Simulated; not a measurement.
**One shape, several levels: doublet SiS+**

We compute a comparison of 6 runs (UHF/STO-3G, U-r2SCAN0/STO-3G, U-wB97X/STO-3G, UPBE/STO-3G, UCCSDT(Q)/STO-3G, UCCSD/STO-3G) of doublet SiS+. 

Program for the calculation: unnamed code.

48 further runs of the same task are left out: 13 that didn't finish, 35 set aside as unsound or not needed.

## (1) The molecule

SiS+ has 2 atoms, charge +1, and is taken as a doublet. SMILES of the parent species: `[Si-]#[S+]`. The bond length is the one measured for the parent species. That shape belongs to the parent species and isn't relaxed for this state.

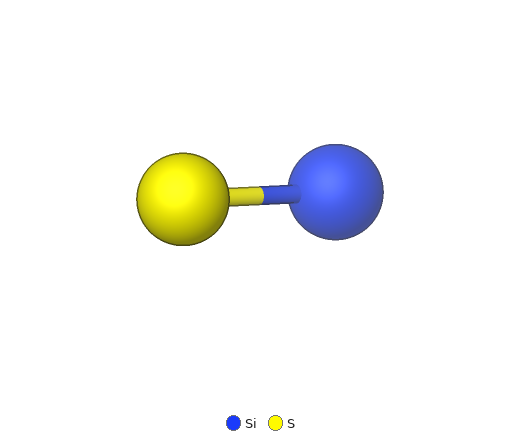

The structure, seen from a chosen angle (silicon blue, sulfur yellow).

## (2) A single-point energy at UHF/STO-3G (run 1)

File run.yaml:

```yaml
crystal:
  periodic: [false, false, false]
  atoms:
    - {symbol: Si, position_ang: [0.000000, 0.000000, 0.000000]}
    - {symbol: S, position_ang: [0.000000, 0.000000, 1.929321]}
basis:
  gaussian:
    orbitals: STO-3G
total_charge: 1
magnetization:
  spin_polarized: true
  initial_magnetization: 1
hamiltonian:
  xc: hf
accuracy: high
```

Run with:

```bash
dft run run.yaml --threads 1 --pin off --max-ram 2610MiB --events-out events.jsonl --progress --plain --runs-dir runs
```

Standard output:

```text
Warning: RAYON_NUM_THREADS=1 ignored (pool sized by the plan → 1); use --threads N
Functional definition: HF
  name "HF"
  exchange = exact_x
  correlation = 0
299 factors; integrals over basis functions are off by at most 1.2e-8 eV
mean field evaluation 1: about -18456.8396 eV, gradient 2.4e1 eV
mean field evaluation 2: about -18456.8512 eV, gradient 2.4e1 eV
mean field evaluation 4: about -18463.2704 eV, gradient 2.6e0 eV
mean field evaluation 8: about -18463.3800 eV, gradient 1.8e-1 eV
mean field evaluation 16: about -18463.1672 eV, gradient 2.3e0 eV
mean field evaluation 32: about -18464.1449 eV, gradient 5.6e-8 eV
mean field evaluation 64: about -18459.1974 eV, gradient 1.0e1 eV
mean field evaluation 96: about -18464.0775 eV, gradient 7.5e-1 eV
mean field evaluation 128: about -18463.8671 eV, gradient 5.4e0 eV
mean field evaluation 160: about -18460.1184 eV, gradient 2.9e0 eV
mean field evaluation 192: about -18463.3818 eV, gradient 3.8e-2 eV
mean field -18464.14494470 eV, -678.5448112707 hartree, gradient 5.5e-8 eV, S^2 0.809179; 8 other end points of the search recorded, 0 dependent functions left out
reference -18464.14494470 eV, -678.5448112707 hartree; 15, 14 occupied and 3, 4 virtual orbitals, 299 factors
Total energy: -18464.14494470 eV, -678.5448112707 hartree
```

It took 1.2 s on 1 thread of Arm Neoverse N1, shared host.

## (3) The energy at U-r2SCAN0/STO-3G (run 2)

File job.yaml:

```yaml
crystal:
  periodic: [false, false, false]
  atoms:
    - {symbol: Si, position_ang: [0.000000, 0.000000, 0.000000]}
    - {symbol: S, position_ang: [0.000000, 0.000000, 1.929321]}
basis:
  gaussian: {orbitals: STO-3G}
total_charge: 1
magnetization: {spin_polarized: true, initial_magnetization: 1}
accuracy: high
hamiltonian: {xc: {name: r2SCAN0}}
```

Run with:

```bash
dft run job.yaml --threads 1 --pin off --max-ram 2610MiB --events-out events.jsonl --progress --plain --runs-dir runs
```

Standard output:

```text
Warning: RAYON_NUM_THREADS=1 ignored (pool sized by the plan → 1); use --threads N
Functional definition: r2SCAN0
  name "r2SCAN0"
  parameter a = 0.25
  parameter k0 = 0.174
  parameter k1 = 0.065
  parameter a1 = 4.9479
  exchange = (1 - a)*r2scan_x(k0 = k0, k1 = k1, a1 = a1) + a*exact_x
  correlation = r2scan_c
299 factors; integrals over basis functions are off by at most 1.2e-8 eV
mean field evaluation 1: about -18484.7957 eV, gradient 2.7e1 eV
mean field evaluation 2: about -18417.8670 eV, gradient 8.1e1 eV
mean field evaluation 4: about -18492.6703 eV, gradient 4.3e-1 eV
mean field evaluation 8: about -18492.6599 eV, gradient 8.8e-2 eV
mean field evaluation 16: about -18492.6600 eV, gradient 7.8e-5 eV
mean field evaluation 32: about -18492.6532 eV, gradient 1.1e-7 eV
mean field -18492.65995559 eV, -679.5927185927 hartree, gradient 2.0e-8 eV, S^2 0.762756; 3 other end points of the search recorded, 0 dependent functions left out
reference -18492.65995601 eV, -679.5927186082 hartree; 15, 14 occupied and 3, 4 virtual orbitals, 299 factors
Total energy: -18492.65995601 eV, -679.5927186082 hartree
```

Run time: 13 s. Hardware: 1 thread of Arm Neoverse N1, shared host; peak memory 0.18 GiB.

Runs 3 to 5 aren't shown in full; the table further down has their settings and results.

## (4) A single-point energy at UCCSD/STO-3G (run 6)

File run.yaml:

```yaml
crystal:
  periodic: [false, false, false]
  atoms:
    - {symbol: Si, position_ang: [0.000000, 0.000000, 0.000000]}
    - {symbol: S, position_ang: [0.000000, 0.000000, 1.929321]}
basis:
  gaussian: {orbitals: STO-3G}
accuracy: high
total_charge: 1
magnetization: {spin_polarized: true, initial_magnetization: 1}
correlation: {method: ccsd, frozen_orbitals: {S: 5, Si: 5}}
scf: {omitted_lower_state_checks: [cluster_reference, increment]}
```

Run with:

```bash
dft run run.yaml --threads 1 --pin off --max-ram 2610MiB --events-out events.jsonl --progress --plain --runs-dir runs
```

Standard output:

```text
Warning: RAYON_NUM_THREADS=1 ignored (pool sized by the plan → 1); use --threads N
[... 19 lines left out ...]
10 core orbitals not correlated: weight in the atoms' cores, before any rotation towards them, 1.000 or more for the frozen orbitals, at most 0.000 for the correlated occupied ones
[... 35 lines left out ...]
Total energy: -18465.96353114 eV, -678.6116430897 hartree
Checks for a lower state left out: cluster_reference, increment
```

It took 2.6 s on 1 thread of Arm Neoverse N1, shared host.

## (5) Overview of the runs

```
run             level  frozen core orbitals  energy (Eh)   ⟨S²⟩  wall time
  1        UHF/STO-3G                     –  -678.544811  0.809      1.2 s
  2  U-r2SCAN0/STO-3G                     –  -679.592719  0.763       13 s
  3    U-wB97X/STO-3G                     –  -679.600124  0.754       37 s
  4       UPBE/STO-3G                     –  -679.287466  0.755        3 s
  5  UCCSDT(Q)/STO-3G                    10  -678.617048  0.809      5.4 s
  6      UCCSD/STO-3G                    10  -678.611643  0.809      2.6 s
```

## (6) What came out

```
                                           quantity          value
                                run 6: total energy  -678.61164 Eh
run 6: correlation energy (10 core orbitals frozen)      -66.8 mEh
           run 6: ⟨S²⟩ of the reference determinant          0.809
                               run 6: T1 diagnostic          0.058
```

**Reading.** Below the UHF energy at the same shape and in the same basis (STO-3G): UCCSDT(Q) -72.2 mEh; UCCSD -66.8 mEh. Totals of different functionals can't be ranked against each other. In runs 1, 2, 3, 4, 5, 6 the basis is minimal, so the values are rough. All runs together took 62 s, the longest 37 s.
